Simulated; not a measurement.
# Molecular dynamics of SiH5ClO2 (part 1 of 2)

System: SiH5ClO2.
Method: RKS PBE0/6-31G*.

It belongs to a series of runs on one base structure; here: dynamics from the highest image of the converged band. Figures and captions count atoms from 1; the log counts them from 0 in places.

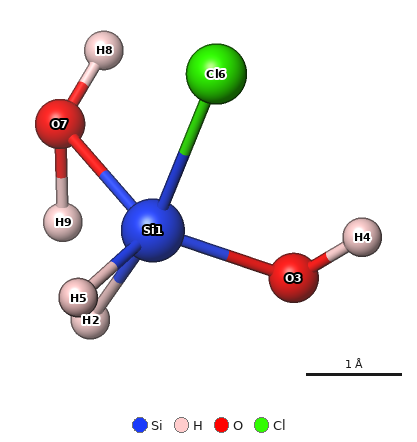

**Figure 1.** The input geometry (ball-and-stick view, seen at a tilt; atoms are numbered from 1 in the order of the input). Bond lengths as drawn: Cl–Si 2.15 Å, H–O 0.97 to 1.16 Å, H–Si 1.47 to 1.70 Å and O–Si 1.65 to 1.83 Å.

The input
```yaml
crystal:
  periodic: [false, false, false]
  atoms:
    - { symbol: Si, position_ang: [-0.235168, 0.048543, -0.098269] }
    - { symbol: H, position_ang: [-0.110517, 0.654019, 1.482873] }
    - { symbol: O, position_ang: [1.235758, -0.661945, 0.160892] }
    - { symbol: H, position_ang: [1.503604, -1.216933, -0.585864] }
    - { symbol: H, position_ang: [-0.41025, 1.397134, -0.667545] }
    - { symbol: Cl, position_ang: [-0.803973, -1.086058, -1.837115] }
    - { symbol: O, position_ang: [-1.677426, -0.574646, 0.840504] }
    - { symbol: H, position_ang: [-1.811373, -1.538275, 0.860394] }
    - { symbol: H, position_ang: [-0.981455, -0.040939, 1.603028] }
basis:
  gaussian: { orbitals: "6-31G*" }
hamiltonian:
  xc: pbe0
md:
  timestep: 0.5
  n_steps: 97
  ensemble: nve
  temperature: 100.0
  initial_velocities: maxwell_boltzmann
  seed: 8035
```

Command:
```bash
dft run input.yaml --threads 1 --pin off --max-ram 2048MiB --backend cpu --events-out ev --progress --plain --runs-dir out
```

What the program printed
```
Engine: dft, aarch64-unknown-linux-gnu
Functional definition: PBE0
  parameter a = 0.25
  parameter kappa = 0.804
  parameter beta = 0.06672455060314922
  exchange = (1 - a)*pbe_x(kappa = kappa, mu = beta*pi^2/3) + a*exact_x
  correlation = pbe_c(beta = beta)
810 factors; integrals over basis functions are off by at most 5.5e-4 eV
mean field evaluation 1: about -24557.9803 eV, gradient 5.7e1 eV
mean field evaluation 2: about -24550.4293 eV, gradient 8.6e1 eV
mean field evaluation 4: about -24563.4605 eV, gradient 1.8e0 eV
mean field evaluation 8: about -24563.4866 eV, gradient 2.5e-2 eV
mean field -24563.48658514 eV, -902.6914822745 hartree, gradient 3.5e-5 eV, S^2 0.000000; 0 other end points of the search recorded, 0 dependent functions left out
the calculation of the forces begins
reference -24563.48660868 eV, -902.6914831397 hartree; 26, 26 occupied and 52, 52 virtual orbitals, 810 factors
md step     0: t =     0.00 fs  T =   100.0 K  F+E_penalty+E_count = -24563.48658514 eV  E_kin = 0.090482 eV  conserved = -24563.39610314 eV  (24 SCF iters)
these checks for a lower state are left out or cut short: starts, cluster_reference, orbital_swaps, neighbouring_geometries, increment
810 factors; integrals over basis functions are off by at most 5.5e-4 eV
mean field evaluation 16: about -24563.4662 eV, gradient 1.2e-3 eV
mean field -24563.48469916 eV, -902.6914129663 hartree, gradient 8.4e-6 eV, S^2 0.000000; 0 other end points of the search recorded, 0 dependent functions left out
the calculation of the forces begins
reference -24563.48472272 eV, -902.6914138319 hartree; 26, 26 occupied and 52, 52 virtual orbitals, 810 factors
md step     1: t =     0.50 fs  T =    98.0 K  F+E_penalty+E_count = -24563.48469916 eV  E_kin = 0.088653 eV  conserved = -24563.39604597 eV  (30 SCF iters)
[... from here on the SCF iterations and repeated set-up lines of each step are left out, up to the last step ...]
md step     2: t =     1.00 fs  T =    92.7 K  F+E_penalty+E_count = -24563.47981633 eV  E_kin = 0.083888 eV  conserved = -24563.39592880 eV  (24 SCF iters)
md step     3: t =     1.50 fs  T =    86.1 K  F+E_penalty+E_count = -24563.47372867 eV  E_kin = 0.077929 eV  conserved = -24563.39579918 eV  (24 SCF iters)
md step     4: t =     2.00 fs  T =    80.4 K  F+E_penalty+E_count = -24563.46845062 eV  E_kin = 0.072751 eV  conserved = -24563.39569972 eV  (23 SCF iters)
md step     5: t =     2.50 fs  T =    77.2 K  F+E_penalty+E_count = -24563.46554472 eV  E_kin = 0.069889 eV  conserved = -24563.39565541 eV  (25 SCF iters)
md step     6: t =     3.00 fs  T =    77.4 K  F+E_penalty+E_count = -24563.46571535 eV  E_kin = 0.070045 eV  conserved = -24563.39567011 eV  (24 SCF iters)
md step     7: t =     3.50 fs  T =    80.7 K  F+E_penalty+E_count = -24563.46874807 eV  E_kin = 0.073022 eV  conserved = -24563.39572594 eV  (30 SCF iters)
md step     8: t =     4.00 fs  T =    86.2 K  F+E_penalty+E_count = -24563.47379744 eV  E_kin = 0.078009 eV  conserved = -24563.39578815 eV  (30 SCF iters)
md step     9: t =     4.50 fs  T =    93.0 K  F+E_penalty+E_count = -24563.47994424 eV  E_kin = 0.084128 eV  conserved = -24563.39581582 eV  (30 SCF iters)
md step    10: t =     5.00 fs  T =   100.6 K  F+E_penalty+E_count = -24563.48683770 eV  E_kin = 0.091057 eV  conserved = -24563.39578116 eV  (30 SCF iters)
md step    11: t =     5.50 fs  T =   109.9 K  F+E_penalty+E_count = -24563.49511403 eV  E_kin = 0.099421 eV  conserved = -24563.39569281 eV  (30 SCF iters)
md step    12: t =     6.00 fs  T =   122.3 K  F+E_penalty+E_count = -24563.50625205 eV  E_kin = 0.110647 eV  conserved = -24563.39560547 eV  (30 SCF iters)
md step    13: t =     6.50 fs  T =   139.4 K  F+E_penalty+E_count = -24563.52174363 eV  E_kin = 0.126145 eV  conserved = -24563.39559840 eV  (29 SCF iters)
md step    14: t =     7.00 fs  T =   161.6 K  F+E_penalty+E_count = -24563.54191936 eV  E_kin = 0.146193 eV  conserved = -24563.39572622 eV  (29 SCF iters)
md step    15: t =     7.50 fs  T =   187.0 K  F+E_penalty+E_count = -24563.56517775 eV  E_kin = 0.169208 eV  conserved = -24563.39596993 eV  (29 SCF iters)
md step    16: t =     8.00 fs  T =   212.3 K  F+E_penalty+E_count = -24563.58832064 eV  E_kin = 0.192093 eV  conserved = -24563.39622759 eV  (29 SCF iters)
md step    17: t =     8.50 fs  T =   234.0 K  F+E_penalty+E_count = -24563.60811031 eV  E_kin = 0.211757 eV  conserved = -24563.39635374 eV  (25 SCF iters)
md step    18: t =     9.00 fs  T =   251.1 K  F+E_penalty+E_count = -24563.62341431 eV  E_kin = 0.227177 eV  conserved = -24563.39623692 eV  (29 SCF iters)
md step    19: t =     9.50 fs  T =   266.2 K  F+E_penalty+E_count = -24563.63673646 eV  E_kin = 0.240842 eV  conserved = -24563.39589398 eV  (29 SCF iters)
md step    20: t =    10.00 fs  T =   285.4 K  F+E_penalty+E_count = -24563.65376471 eV  E_kin = 0.258243 eV  conserved = -24563.39552196 eV  (29 SCF iters)
md step    21: t =    10.50 fs  T =   314.9 K  F+E_penalty+E_count = -24563.68031741 eV  E_kin = 0.284904 eV  conserved = -24563.39541340 eV  (29 SCF iters)
md step    22: t =    11.00 fs  T =   356.3 K  F+E_penalty+E_count = -24563.71807591 eV  E_kin = 0.322344 eV  conserved = -24563.39573222 eV  (29 SCF iters)
md step    23: t =    11.50 fs  T =   404.4 K  F+E_penalty+E_count = -24563.76230778 eV  E_kin = 0.365953 eV  conserved = -24563.39635450 eV  (29 SCF iters)
md step    24: t =    12.00 fs  T =   449.6 K  F+E_penalty+E_count = -24563.80376352 eV  E_kin = 0.406805 eV  conserved = -24563.39695901 eV  (30 SCF iters)
md step    25: t =    12.50 fs  T =   482.0 K  F+E_penalty+E_count = -24563.83343643 eV  E_kin = 0.436167 eV  conserved = -24563.39726920 eV  (29 SCF iters)
md step    26: t =    13.00 fs  T =   496.9 K  F+E_penalty+E_count = -24563.84676432 eV  E_kin = 0.449568 eV  conserved = -24563.39719590 eV  (30 SCF iters)
md step    27: t =    13.50 fs  T =   495.5 K  F+E_penalty+E_count = -24563.84510985 eV  E_kin = 0.448297 eV  conserved = -24563.39681328 eV  (29 SCF iters)
md step    28: t =    14.00 fs  T =   484.5 K  F+E_penalty+E_count = -24563.83470386 eV  E_kin = 0.438429 eV  conserved = -24563.39627483 eV  (29 SCF iters)
md step    29: t =    14.50 fs  T =   473.6 K  F+E_penalty+E_count = -24563.82425012 eV  E_kin = 0.428497 eV  conserved = -24563.39575270 eV  (29 SCF iters)
md step    30: t =    15.00 fs  T =   471.6 K  F+E_penalty+E_count = -24563.82215103 eV  E_kin = 0.426744 eV  conserved = -24563.39540742 eV  (29 SCF iters)
md step    31: t =    15.50 fs  T =   484.7 K  F+E_penalty+E_count = -24563.83392728 eV  E_kin = 0.438572 eV  conserved = -24563.39535576 eV  (30 SCF iters)
md step    32: t =    16.00 fs  T =   513.6 K  F+E_penalty+E_count = -24563.86038723 eV  E_kin = 0.464757 eV  conserved = -24563.39563031 eV  (30 SCF iters)
md step    33: t =    16.50 fs  T =   553.7 K  F+E_penalty+E_count = -24563.89716464 eV  E_kin = 0.501011 eV  conserved = -24563.39615370 eV  (30 SCF iters)
md step    34: t =    17.00 fs  T =   596.0 K  F+E_penalty+E_count = -24563.93600997 eV  E_kin = 0.539267 eV  conserved = -24563.39674268 eV  (30 SCF iters)
md step    35: t =    17.50 fs  T =   630.6 K  F+E_penalty+E_count = -24563.96772697 eV  E_kin = 0.570577 eV  conserved = -24563.39715033 eV  (26 SCF iters)
md step    36: t =    18.00 fs  T =   650.8 K  F+E_penalty+E_count = -24563.98603065 eV  E_kin = 0.588874 eV  conserved = -24563.39715625 eV  (30 SCF iters)
md step    37: t =    18.50 fs  T =   656.6 K  F+E_penalty+E_count = -24563.99084078 eV  E_kin = 0.594127 eV  conserved = -24563.39671411 eV  (30 SCF iters)
md step    38: t =    19.00 fs  T =   655.1 K  F+E_penalty+E_count = -24563.98879942 eV  E_kin = 0.592729 eV  conserved = -24563.39607069 eV  (30 SCF iters)
md step    39: t =    19.50 fs  T =   656.2 K  F+E_penalty+E_count = -24563.98943613 eV  E_kin = 0.593765 eV  conserved = -24563.39567142 eV  (30 SCF iters)
md step    40: t =    20.00 fs  T =   666.2 K  F+E_penalty+E_count = -24563.99859246 eV  E_kin = 0.602783 eV  conserved = -24563.39580961 eV  (30 SCF iters)
md step    41: t =    20.50 fs  T =   682.8 K  F+E_penalty+E_count = -24564.01415858 eV  E_kin = 0.617803 eV  conserved = -24563.39635545 eV  (30 SCF iters)
md step    42: t =    21.00 fs  T =   697.4 K  F+E_penalty+E_count = -24564.02790062 eV  E_kin = 0.631005 eV  conserved = -24563.39689588 eV  (30 SCF iters)
md step    43: t =    21.50 fs  T =   701.1 K  F+E_penalty+E_count = -24564.03147796 eV  E_kin = 0.634380 eV  conserved = -24563.39709757 eV  (29 SCF iters)
md step    44: t =    22.00 fs  T =   690.3 K  F+E_penalty+E_count = -24564.02151732 eV  E_kin = 0.624623 eV  conserved = -24563.39689427 eV  (29 SCF iters)
md step    45: t =    22.50 fs  T =   668.0 K  F+E_penalty+E_count = -24564.00085426 eV  E_kin = 0.604436 eV  conserved = -24563.39641822 eV  (29 SCF iters)
md step    46: t =    23.00 fs  T =   641.9 K  F+E_penalty+E_count = -24563.97665162 eV  E_kin = 0.580781 eV  conserved = -24563.39587080 eV  (29 SCF iters)
md step    47: t =    23.50 fs  T =   621.0 K  F+E_penalty+E_count = -24563.95730120 eV  E_kin = 0.561862 eV  conserved = -24563.39543898 eV  (30 SCF iters)
md step    48: t =    24.00 fs  T =   612.5 K  F+E_penalty+E_count = -24563.94944461 eV  E_kin = 0.554184 eV  conserved = -24563.39526093 eV  (29 SCF iters)
md step    49: t =    24.50 fs  T =   619.3 K  F+E_penalty+E_count = -24563.95576689 eV  E_kin = 0.560366 eV  conserved = -24563.39540063 eV  (29 SCF iters)
md step    50: t =    25.00 fs  T =   639.0 K  F+E_penalty+E_count = -24563.97401033 eV  E_kin = 0.578185 eV  conserved = -24563.39582552 eV  (29 SCF iters)
md step    51: t =    25.50 fs  T =   664.4 K  F+E_penalty+E_count = -24563.99755155 eV  E_kin = 0.601152 eV  conserved = -24563.39639917 eV  (29 SCF iters)
md step    52: t =    26.00 fs  T =   686.0 K  F+E_penalty+E_count = -24564.01762280 eV  E_kin = 0.620725 eV  conserved = -24563.39689818 eV  (29 SCF iters)
md step    53: t =    26.50 fs  T =   696.0 K  F+E_penalty+E_count = -24564.02684956 eV  E_kin = 0.629779 eV  conserved = -24563.39707011 eV  (26 SCF iters)
md step    54: t =    27.00 fs  T =   692.2 K  F+E_penalty+E_count = -24564.02309342 eV  E_kin = 0.626331 eV  conserved = -24563.39676277 eV  (29 SCF iters)
md step    55: t =    27.50 fs  T =   680.1 K  F+E_penalty+E_count = -24564.01151759 eV  E_kin = 0.615410 eV  conserved = -24563.39610783 eV  (29 SCF iters)
md step    56: t =    28.00 fs  T =   670.6 K  F+E_penalty+E_count = -24564.00230438 eV  E_kin = 0.606750 eV  conserved = -24563.39555460 eV  (29 SCF iters)
md step    57: t =    28.50 fs  T =   672.3 K  F+E_penalty+E_count = -24564.00386686 eV  E_kin = 0.608312 eV  conserved = -24563.39555517 eV  (29 SCF iters)
md step    58: t =    29.00 fs  T =   685.4 K  F+E_penalty+E_count = -24564.01628616 eV  E_kin = 0.620164 eV  conserved = -24563.39612208 eV  (29 SCF iters)
md step    59: t =    29.50 fs  T =   701.1 K  F+E_penalty+E_count = -24564.03114083 eV  E_kin = 0.634336 eV  conserved = -24563.39680529 eV  (29 SCF iters)
md step    60: t =    30.00 fs  T =   708.3 K  F+E_penalty+E_count = -24564.03803285 eV  E_kin = 0.640906 eV  conserved = -24563.39712657 eV  (29 SCF iters)
md step    61: t =    30.50 fs  T =   701.6 K  F+E_penalty+E_count = -24564.03175942 eV  E_kin = 0.634826 eV  conserved = -24563.39693344 eV  (29 SCF iters)
md step    62: t =    31.00 fs  T =   683.6 K  F+E_penalty+E_count = -24564.01488401 eV  E_kin = 0.618494 eV  conserved = -24563.39638978 eV  (29 SCF iters)
md step    63: t =    31.50 fs  T =   662.8 K  F+E_penalty+E_count = -24563.99549956 eV  E_kin = 0.599716 eV  conserved = -24563.39578315 eV  (29 SCF iters)
md step    64: t =    32.00 fs  T =   649.3 K  F+E_penalty+E_count = -24563.98287859 eV  E_kin = 0.587509 eV  conserved = -24563.39536916 eV  (29 SCF iters)
md step    65: t =    32.50 fs  T =   650.0 K  F+E_penalty+E_count = -24563.98344773 eV  E_kin = 0.588150 eV  conserved = -24563.39529742 eV  (29 SCF iters)
md step    66: t =    33.00 fs  T =   666.2 K  F+E_penalty+E_count = -24563.99835448 eV  E_kin = 0.602764 eV  conserved = -24563.39559066 eV  (29 SCF iters)
md step    67: t =    33.50 fs  T =   692.8 K  F+E_penalty+E_count = -24564.02304163 eV  E_kin = 0.626886 eV  conserved = -24563.39615574 eV  (29 SCF iters)
md step    68: t =    34.00 fs  T =   720.4 K  F+E_penalty+E_count = -24564.04869359 eV  E_kin = 0.651878 eV  conserved = -24563.39681603 eV  (29 SCF iters)
md step    69: t =    34.50 fs  T =   737.9 K  F+E_penalty+E_count = -24564.06505682 eV  E_kin = 0.667708 eV  conserved = -24563.39734925 eV  (29 SCF iters)
md step    70: t =    35.00 fs  T =   736.6 K  F+E_penalty+E_count = -24564.06401484 eV  E_kin = 0.666488 eV  conserved = -24563.39752646 eV  (29 SCF iters)
md step    71: t =    35.50 fs  T =   713.9 K  F+E_penalty+E_count = -24564.04317445 eV  E_kin = 0.645981 eV  conserved = -24563.39719340 eV  (26 SCF iters)
md step    72: t =    36.00 fs  T =   676.0 K  F+E_penalty+E_count = -24564.00807522 eV  E_kin = 0.611657 eV  conserved = -24563.39641788 eV  (29 SCF iters)
md step    73: t =    36.50 fs  T =   635.8 K  F+E_penalty+E_count = -24563.97086581 eV  E_kin = 0.575286 eV  conserved = -24563.39557972 eV  (29 SCF iters)
md step    74: t =    37.00 fs  T =   607.0 K  F+E_penalty+E_count = -24563.94439095 eV  E_kin = 0.549203 eV  conserved = -24563.39518818 eV  (29 SCF iters)
md step    75: t =    37.50 fs  T =   595.9 K  F+E_penalty+E_count = -24563.93463149 eV  E_kin = 0.539173 eV  conserved = -24563.39545886 eV  (30 SCF iters)
md step    76: t =    38.00 fs  T =   598.4 K  F+E_penalty+E_count = -24563.93753211 eV  E_kin = 0.541418 eV  conserved = -24563.39611410 eV  (29 SCF iters)
md step    77: t =    38.50 fs  T =   603.8 K  F+E_penalty+E_count = -24563.94302047 eV  E_kin = 0.546359 eV  conserved = -24563.39666101 eV  (29 SCF iters)
md step    78: t =    39.00 fs  T =   602.9 K  F+E_penalty+E_count = -24563.94233610 eV  E_kin = 0.545539 eV  conserved = -24563.39679730 eV  (29 SCF iters)
md step    79: t =    39.50 fs  T =   592.7 K  F+E_penalty+E_count = -24563.93281274 eV  E_kin = 0.536278 eV  conserved = -24563.39653464 eV  (29 SCF iters)
md step    80: t =    40.00 fs  T =   576.8 K  F+E_penalty+E_count = -24563.91800089 eV  E_kin = 0.521925 eV  conserved = -24563.39607592 eV  (30 SCF iters)
md step    81: t =    40.50 fs  T =   562.6 K  F+E_penalty+E_count = -24563.90469572 eV  E_kin = 0.509034 eV  conserved = -24563.39566203 eV  (31 SCF iters)
md step    82: t =    41.00 fs  T =   556.7 K  F+E_penalty+E_count = -24563.89918974 eV  E_kin = 0.503711 eV  conserved = -24563.39547898 eV  (31 SCF iters)
md step    83: t =    41.50 fs  T =   562.2 K  F+E_penalty+E_count = -24563.90430122 eV  E_kin = 0.508689 eV  conserved = -24563.39561229 eV  (30 SCF iters)
md step    84: t =    42.00 fs  T =   576.8 K  F+E_penalty+E_count = -24563.91797169 eV  E_kin = 0.521936 eV  conserved = -24563.39603567 eV  (30 SCF iters)
md step    85: t =    42.50 fs  T =   593.5 K  F+E_penalty+E_count = -24563.93366997 eV  E_kin = 0.537045 eV  conserved = -24563.39662467 eV  (30 SCF iters)
md step    86: t =    43.00 fs  T =   602.6 K  F+E_penalty+E_count = -24563.94240092 eV  E_kin = 0.545219 eV  conserved = -24563.39718155 eV  (30 SCF iters)
md step    87: t =    43.50 fs  T =   595.1 K  F+E_penalty+E_count = -24563.93588883 eV  E_kin = 0.538422 eV  conserved = -24563.39746728 eV  (29 SCF iters)
md step    88: t =    44.00 fs  T =   567.0 K  F+E_penalty+E_count = -24563.91034578 eV  E_kin = 0.513078 eV  conserved = -24563.39726760 eV  (30 SCF iters)
md step    89: t =    44.50 fs  T =   522.8 K  F+E_penalty+E_count = -24563.86962559 eV  E_kin = 0.473082 eV  conserved = -24563.39654320 eV  (25 SCF iters)
```

The PBE0/6-31G* dynamics run behind this (9 atoms in its input) took 6 min on one thread of Arm Neoverse V1, with a peak memory of 0.15 GiB. The host was shared, so the time is rough. The program was a development build.
